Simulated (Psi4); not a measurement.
# Geometry relaxation of CO2 (part 1 of 4)

CO2, SMILES O=C=O, computed with r2SCAN-3c/def2-mTZVPP, RKS (Psi4 1.11).

The atoms were displaced at random from an optimised geometry.

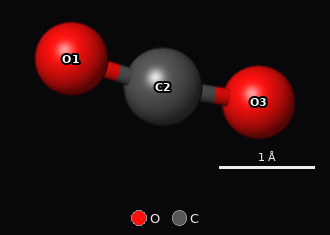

Fig. 1: The starting structure (ball-and-stick view, seen at a tilt; atoms are numbered from 1 in the order of the input). Bond lengths as drawn: C–O 1.08 to 1.13 Å.

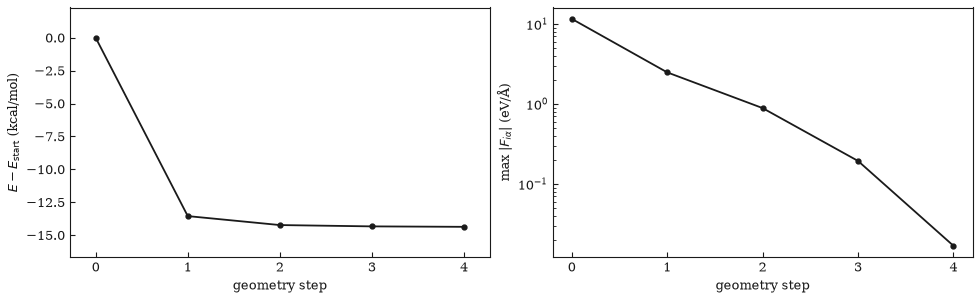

Fig. 2: Progress of the relaxation, step by step (steps are counted from 0).

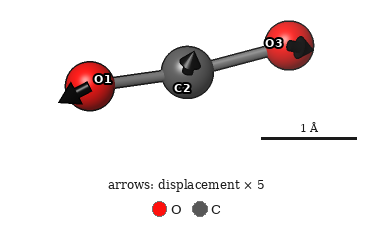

Fig. 3: The starting structure with the displacements as black arrows, magnified 5 times (ball-and-stick view, seen at a tilt). The two geometries are laid on each other by the best rigid fit. O1 moves most after the best rigid fit: 0.076 Å. By element the largest moves are O 0.076 Å, C 0.057 Å. Distances before and after: O1–C2 1.078 → 1.163 Å, C2–O3 1.127 → 1.163 Å. Among the angles that change: O1–C2–O3 171.6° → 180.0°. After 4 geometry steps the energy has fallen by 14.4 kcal/mol. Largest force component: 12 eV/Å at the start, 0.017 eV/Å at the end. (Atoms are counted from 1 in the order of the input.)

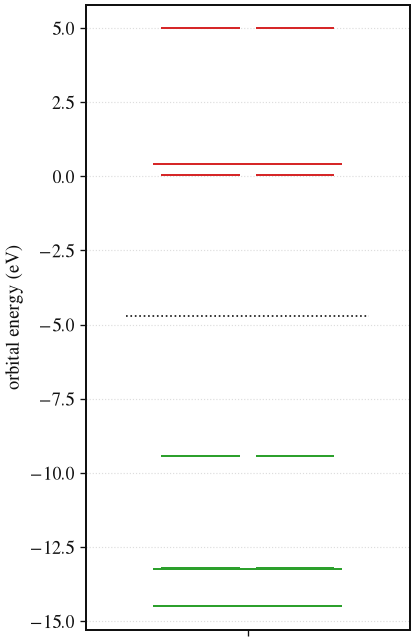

Fig. 4: Orbital energies near the frontier; the dotted line parts filled from empty levels, and levels within 0.02 eV of each other stand side by side. Highest filled −9.44 eV, lowest empty 0.03 eV, 9.47 eV apart.

The input that produced these results follows, with the program's output.

Input (co2.dat):
```
memory 1600 MB

molecule {
  0 1
  O      0.355604    -1.085095     0.135204
  C      0.045649    -0.063061    -0.009925
  O     -0.352915     0.991436    -0.014001
  symmetry c1
}

set {
  reference    rks
  geom_maxiter 60
}

optimize('r2scan-3c')
```

Command:
```bash
psi4 -i co2.dat -o co2.out -n 1
```

The program's output:
```
Psi4 1.11 release

gradient() will perform analytic gradient computation.

   => Loading Basis Set <=

    Name: DEF2-MTZVPP
    Role: ORBITAL
    Keyword: BASIS

   => R2SCAN3C: Empirical Dispersion <=

        a1 =       0.420000
        a2 =       5.650000
       alp =      16.000000
        s6 =       1.000000
        s8 =       0.000000
        s9 =       2.000000
        ga =       2.000000
        gc =       1.000000
        wf =       6.000000

         ---------------------------------------------------------
                                   SCF
                              RKS Reference
                        1 Threads,   1525 MiB Core
         ---------------------------------------------------------

  ==> Geometry <==

    Molecular point group: c1
    Full point group: Cs

    Geometry (in Angstrom), charge = 0, multiplicity = 1:

       Center              X                  Y                   Z               Mass
    ------------   -----------------  -----------------  -----------------  -----------------
         O            0.080206481575    -1.090080891238    -0.000000000000    15.994914619570
         C            0.060439087967    -0.012445852845    -0.000000000000    12.000000000000
         O           -0.125550209432     1.099418248623     0.000000000000    15.994914619570

  Running in c1 symmetry.

  Rotational constants: A =    293.42109  B =      0.43579  C =      0.43514 [cm^-1]
  Rotational constants: A = 8796542.98994  B =  13064.62027  C =  13045.24548 [MHz]
  Nuclear repulsion =   61.498771776307422

  Charge       = 0
  Multiplicity = 1
  Electrons    = 22
  Nalpha       = 11
  Nbeta        = 11

  ==> Algorithm <==

  SCF Algorithm Type is DF.
  DIIS enabled.
  MOM disabled.
  Fractional occupation disabled.
  Guess Type is SAD.
  Energy threshold   = 1.00e-08
  Density threshold  = 1.00e-08
  Integral threshold = 1.00e-12

  ==> Primary Basis <==

  Basis Set: DEF2-MTZVPP
    Blend: DEF2-MTZVPP
    Number of shells: 29
    Number of basis functions: 67
    Number of Cartesian functions: 72
    Spherical Harmonics?: true
    Max angular momentum: 2

  ==> DFT Potential <==

   => LibXC <=

    Version 7.1.2

   => Composite Functional: R2SCAN3C <=

    Deriv               =              1
    GGA                 =           TRUE
    Meta                =           TRUE

    Exchange Hybrid     =          FALSE
    MP2 Hybrid          =          FALSE

   => Exchange Functionals <=

    1.0000   XC_MGGA_X_R2SCAN

   => Correlation Functionals <=

    1.0000   XC_MGGA_C_R2SCAN

   => LibXC Density Thresholds  <==

    XC_MGGA_C_R2SCAN:  1.00E-15
    XC_MGGA_X_R2SCAN:  1.00E-11

   => Molecular Quadrature <=

    Radial Scheme          =       TREUTLER
    Pruning Scheme         =           NONE
    Nuclear Scheme         =       TREUTLER

    Blocking Scheme        =         OCTREE
    BS radius alpha        =              1
    Pruning alpha          =              1
    Radial Points          =             75
    Spherical Points       =            302
    Total Points           =          65362
    Total Blocks           =            563
    Max Points             =            256
    Max Functions          =             65
    Weights Tolerance      =       1.00E-15

   => Loading Basis Set <=

    Name: (DEF2-MTZVPP AUX)
    Role: JKFIT
    Keyword: DF_BASIS_SCF

  ==> Integral Setup <==

  DFHelper Memory: AOs need 0.009 GiB; user supplied 0.830 GiB.
  SCF_SUBTYPE=INCORE selected. In-core MEM_DF algorithm will be used.
  Using in-core AOs.

  ==> MemDFJK: Density-Fitted J/K Matrices <==

    J tasked:                   Yes
    K tasked:                    No
    wK tasked:                   No
    Memory [MiB]:               850
    Algorithm:                 Core
    Schwarz Cutoff:           1E-12
    Mask sparsity (%):       0.2673
    Fitting Condition:        1E-10

   => Auxiliary Basis Set <=

  Basis Set: (DEF2-MTZVPP AUX)
    Blend: DEF2-UNIVERSAL-JKFIT
    Number of shells: 75
    Number of basis functions: 229
    Number of Cartesian functions: 275
    Spherical Harmonics?: true
    Max angular momentum: 4

  Cached 100.0% of DFT collocation blocks in 0.287 [GiB].

  Minimum eigenvalue in the overlap matrix is 5.7190341453E-04.
  Reciprocal condition number of the overlap matrix is 1.0034879667E-04.
    Using symmetric orthogonalization.

  ==> Pre-Iterations <==

  SCF Guess: Superposition of Atomic Densities via on-the-fly atomic UHF (no occupation information).

   -------------------------
    Irrep   Nso     Nmo
   -------------------------
     A         67      67
   -------------------------
    Total      67      67
   -------------------------

  ==> Iterations <==

                           Total Energy        Delta E     RMS |[F,P]|

   @DF-RKS iter SAD:  -188.33029255077824   -1.88330e+02   0.00000e+00
   @DF-RKS iter   1:  -188.38753272755460   -5.72402e-02   1.05604e-02 DIIS/ADIIS
   @DF-RKS iter   2:  -188.26343211575107    1.24101e-01   1.38667e-02 DIIS/ADIIS
   @DF-RKS iter   3:  -188.53700750287007   -2.73575e-01   2.37074e-03 DIIS/ADIIS
   @DF-RKS iter   4:  -188.54623453091233   -9.22703e-03   6.03062e-04 DIIS/ADIIS
   @DF-RKS iter   5:  -188.54648973841020   -2.55207e-04   4.60671e-04 DIIS/ADIIS
   @DF-RKS iter   6:  -188.54684104137121   -3.51303e-04   1.72700e-05 DIIS
   @DF-RKS iter   7:  -188.54684142740263   -3.86031e-07   2.61319e-06 DIIS
   @DF-RKS iter   8:  -188.54684143838759   -1.09850e-08   3.80371e-07 DIIS
   @DF-RKS iter   9:  -188.54684143862369   -2.36099e-10   6.77782e-08 DIIS
   @DF-RKS iter  10:  -188.54684143863173   -8.04334e-12   7.46849e-09 DIIS
  Energy and wave function converged.

  ==> Post-Iterations <==

   Electrons on quadrature grid:
      Ntotal   =   21.9999999405 ; deviation = -5.955e-08

    Orbital Energies [Eh]
    ---------------------

    Doubly Occupied:

       1A    -19.027027     2A    -19.016636     3A    -10.194147
       4A     -1.164822     5A     -1.107911     6A     -0.521138
       7A     -0.508027     8A     -0.507951     9A     -0.485832
      10A     -0.346241    11A     -0.345636

    Virtual:

      12A      0.007586    13A      0.046344    14A      0.069740
      15A      0.176775    16A      0.176831    17A      0.204077
      18A      0.330950    19A      0.391555    20A      0.393543
      21A      0.393606    22A      0.460634    23A      0.469707
      24A      0.486066    25A      0.559599    26A      0.559638
      27A      0.608034    28A      0.610874    29A      0.707449
      30A      0.740681    31A      0.750014    32A      0.787175
      33A      0.787724    34A      0.819427    35A      0.925494
      36A      1.037526    37A      1.159914    38A      1.534240
      39A      1.718885    40A      1.722502    41A      1.733524
      42A      1.820904    43A      1.823550    44A      1.855626
      45A      1.935453    46A      2.361169    47A      2.551773
      48A      2.562075    49A      2.704070    50A      2.704883
      51A      2.801811    52A      2.801851    53A      2.820489
      54A      2.820699    55A      2.898715    56A      2.921801
      57A      3.064537    58A      3.117391    59A      3.166228
      60A      3.551398    61A      3.942524    62A      3.949202
      63A      4.754467    64A      4.931234    65A     23.105755
      66A     43.586792    67A     43.640641

    Final Occupation by Irrep:
              A
    DOCC [    11 ]
    NA   [    11 ]
    NB   [    11 ]

  @DF-RKS Final Energy:  -188.54684143863173

   => Energetics <=

    Nuclear Repulsion Energy =             61.4987717763074215
    One-Electron Energy =                -378.9788703064440369
    Two-Electron Energy =                 151.5502955459463408
    DFT Exchange-Correlation Energy =     -22.6182428363060168
    Empirical Dispersion Energy =           0.0012043818645576
    VV10 Nonlocal Energy =                  0.0000000000000000
    Total Energy =                       -188.5468414386317306

Computation Completed

Properties will be evaluated at   0.000000,   0.000000,   0.000000 [a0]

Properties computed using the SCF density matrix

 Multipole Moments:

 ------------------------------------------------------------------------------------
     Multipole            Electronic (a.u.)      Nuclear  (a.u.)        Total (a.u.)
 ------------------------------------------------------------------------------------

 L = 1.  Multiply by 2.5417464519 to convert [e a0] to [Debye]
 Dipole X            :          0.0886781           -0.0002179            0.0884602
 Dipole Y            :         -0.1066683            0.0000449           -0.1066234
 Dipole Z            :         -0.0000000            0.0000000           -0.0000000
 Magnitude           :                                                    0.1385416

 ------------------------------------------------------------------------------------

	total time  =          4 seconds =       0.07 minutes

         ------------------------------------------------------------
                                   SCF GRAD
         ------------------------------------------------------------

  ==> Geometry <==

    Molecular point group: c1
    Full point group: Cs

    Geometry (in Angstrom), charge = 0, multiplicity = 1:

       Center              X                  Y                   Z               Mass
    ------------   -----------------  -----------------  -----------------  -----------------
         O            0.080206481575    -1.090080891238    -0.000000000000    15.994914619570
         C            0.060439087967    -0.012445852845    -0.000000000000    12.000000000000
         O           -0.125550209432     1.099418248623     0.000000000000    15.994914619570

  Nuclear repulsion =   61.498771776307422

  ==> Basis Set <==

  Basis Set: DEF2-MTZVPP
    Blend: DEF2-MTZVPP
    Number of shells: 29
    Number of basis functions: 67
    Number of Cartesian functions: 72
    Spherical Harmonics?: true
    Max angular momentum: 2

  ==> DFJKGrad: Density-Fitted SCF Gradients <==

    Gradient:                    1
    J tasked:                  Yes
    K tasked:                   No
    wK tasked:                  No
    Integrals threads:           1
    Memory [MiB]:             1144
    Schwarz Cutoff:          1E-12
    Fitting Condition:       1E-10

   => Auxiliary Basis Set <=

  Basis Set: (DEF2-MTZVPP AUX)
    Blend: DEF2-UNIVERSAL-JKFIT
    Number of shells: 75
    Number of basis functions: 229
    Number of Cartesian functions: 275
    Spherical Harmonics?: true
    Max angular momentum: 4

   => Molecular Quadrature <=

    Radial Scheme          =       TREUTLER
    Pruning Scheme         =           NONE
    Nuclear Scheme         =       TREUTLER

    Blocking Scheme        =         OCTREE
    BS radius alpha        =              1
    Pruning alpha          =              1
    Radial Points          =             75
    Spherical Points       =            302
    Total Points           =          65362
    Total Blocks           =            563
    Max Points             =            256
    Max Functions          =             65
    Weights Tolerance      =       1.00E-15

  -Total Gradient:
     Atom            X                  Y                   Z
    ------   -----------------  -----------------  -----------------
       1       -0.020263534706     0.238140671957    -0.000000000000
       2        0.019096517622    -0.139934448027    -0.000000000000
       3        0.001031849758    -0.098187562576     0.000000000000

	total time  =          1 seconds =       0.02 minutes

    			-----------------------------------------

    			 OPTKING 3.0: for geometry optimizations

    			        with contributions from

    			-----------------------------------------

	                            ===> Fragment 1 <==

	 Z (Atomic Numbers)          Masses                          Geom
	       8.000000            15.994915          0.15156828 -2.05995434 -0.00000000
	       6.000000            12.000000          0.11421332 -0.02351925 -0.00000000
	       8.000000            15.994915         -0.23725551  2.07759939  0.00000000

	 - Coordinate -           - BOHR/RAD -       - ANG/DEG -
	 R(1,2)           =         2.036778           1.077816
	 R(2,3)           =         2.130312           1.127313
	 B(1,2,3)         =         2.994191         171.554533
Next Geometry in Ang
	Fragment 1 (Ang)

	    O   0.1056572953  -1.1428357721  -0.0000000000
	    C   0.0190965608  -0.0067129634  -0.0000000000
	    O  -0.1096584960   1.1464402400   0.0000000000

    Structure for next step:
    Molecular point group: c1
    Full point group: Cs

    Geometry (in Angstrom), charge = 0, multiplicity = 1:

    O            0.101902794071    -1.142315142548    -0.000000000000
    C            0.015342059629    -0.006192333822    -0.000000000000
    O           -0.113412997152     1.146960869495     0.000000000000

gradient() will perform analytic gradient computation.

  ==> Geometry <==

    Molecular point group: c1
    Full point group: Cs

    Geometry (in Angstrom), charge = 0, multiplicity = 1:

       Center              X                  Y                   Z               Mass
    ------------   -----------------  -----------------  -----------------  -----------------
         O            0.101902794071    -1.142315142548    -0.000000000000    15.994914619570
         C            0.015342059629    -0.006192333822    -0.000000000000    12.000000000000
         O           -0.113412997152     1.146960869495     0.000000000000    15.994914619570

  Running in c1 symmetry.

  Rotational constants: A =   4731.05289  B =      0.39867  C =      0.39864 [cm^-1]
  Rotational constants: A = 141833397.42997  B =  11951.82451  C =  11950.81746 [MHz]
  Nuclear repulsion =   58.912448048343371

  Charge       = 0
  Multiplicity = 1
  Electrons    = 22
  Nalpha       = 11
  Nbeta        = 11

  ==> Algorithm <==

  SCF Algorithm Type is DF.
  DIIS enabled.
  MOM disabled.
  Fractional occupation disabled.
  Guess Type is READ.
  Energy threshold   = 1.00e-08
  Density threshold  = 1.00e-08
  Integral threshold = 1.00e-12

   => Molecular Quadrature <=

    Radial Scheme          =       TREUTLER
    Pruning Scheme         =           NONE
    Nuclear Scheme         =       TREUTLER

    Blocking Scheme        =         OCTREE
    BS radius alpha        =              1
    Pruning alpha          =              1
    Radial Points          =             75
    Spherical Points       =            302
    Total Points           =          65469
    Total Blocks           =            563
    Max Points             =            256
    Max Functions          =             66
    Weights Tolerance      =       1.00E-15

   => Loading Basis Set <=

    Name: DEF2-MTZVPP
    Role: ORBITAL
    Keyword: BASIS

  Reading orbitals from file scr/output.180.npy, no projection.

  ==> Integral Setup <==

  DFHelper Memory: AOs need 0.009 GiB; user supplied 0.831 GiB.
  SCF_SUBTYPE=INCORE selected. In-core MEM_DF algorithm will be used.
  Using in-core AOs.

  ==> MemDFJK: Density-Fitted J/K Matrices <==

    J tasked:                   Yes
    K tasked:                    No
    wK tasked:                   No
    Memory [MiB]:               850
    Algorithm:                 Core
    Schwarz Cutoff:           1E-12
    Mask sparsity (%):       0.4455
    Fitting Condition:        1E-10

   => Auxiliary Basis Set <=

  Basis Set: (DEF2-MTZVPP AUX)
    Blend: DEF2-UNIVERSAL-JKFIT
    Number of shells: 75
    Number of basis functions: 229
    Number of Cartesian functions: 275
    Spherical Harmonics?: true
    Max angular momentum: 4

  Cached 100.0% of DFT collocation blocks in 0.287 [GiB].

  Minimum eigenvalue in the overlap matrix is 6.8892412278E-04.
  Reciprocal condition number of the overlap matrix is 1.2357605265E-04.
    Using symmetric orthogonalization.

  ==> Pre-Iterations <==

  SCF Guess: Orbitals guess was supplied from a previous computation.
```

The Psi4 run behind this (3 atoms in its input) took 19 s of wall time on one thread of Intel Xeon 6975P-C (Granite Rapids). The host was shared with other jobs, which can slow a run.
